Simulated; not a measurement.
Input file:

```
crystal:
  periodic: [false, false, false]
  atoms:
    - { symbol: In, position_ang: [-0.3682, -0.2789, -0.2361] }
    - { symbol: O, position_ang: [1.629, 1.0785, 0.022] }
    - { symbol: O, position_ang: [0.1024, -2.1102, -0.6604] }
    - { symbol: O, position_ang: [-2.0681, 0.4591, -0.7937] }
    - { symbol: H, position_ang: [1.0371, 0.9822, 1.1443] }
    - { symbol: F, position_ang: [0.166, 0.6066, 1.8868] }
    - { symbol: H, position_ang: [2.3764, 0.4789, 0.0752] }
    - { symbol: H, position_ang: [-0.6672, -2.5328, -1.0465] }
    - { symbol: H, position_ang: [-2.2073, 1.3166, -0.3915] }
basis:
  gaussian: { orbitals: def2-SVP }
hamiltonian:
  xc: blyp
  dispersion: d4
relax:
  f_tol: 0.15
  max_steps: 25
  restrain:
    - { distance: [0, 5], at: 1.99, k: 30.0 }
    - { distance: [4, 1], at: 0.97, k: 30.0 }
    - { distance: [0, 1], at: 3.38, k: 30.0 }
    - { distance: [4, 5], at: 2.18, k: 30.0 }
output:
  orbitals: {}
```

Run with:

```sh
dft run input.yaml --threads 2 --pin off --max-ram 3072MiB --backend cpu --events-out ev --progress --plain --runs-dir out
```

The fields are those of the relaxed geometry.

Core potentials replace the inner electrons of In.

Level of theory: RKS BLYP-D4/def2-SVP.

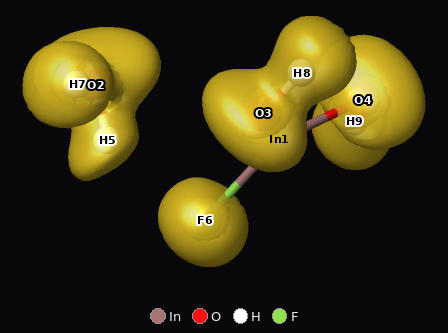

FH2InO2···H2O. Isosurface of the ELF at 0.75 (yellow), seen from one side. Only the valence region is drawn (cores and ρ < 0.01 e/Å³ removed).

**Describe the localisation domains.**

The surface consists of one region wrapped around F (its valence shell) and three joined regions spread over several atoms (H, O), in which their bonds and any lone pairs are merged.

Values along some short contacts:
F6···H5 (2.18 Å): the ELF dips to about 0.05 between them; by its geometry a hydrogen bond between the two molecules, with no shared pair. In–F (2.00 Å): the ELF peaks at about 0.80 in the valence shell of F, 0.5 Å from its nucleus, and drops to about 0.10 between the two atoms.

The BLYP-D4/def2-SVP relaxation behind this (9 atoms in its input) needed 20 s of wall time on 2 threads of AMD EPYC 7R43 (Zen 3), with a peak memory of 0.14 GiB. The host was shared, so the time is rough. The program was a development build.
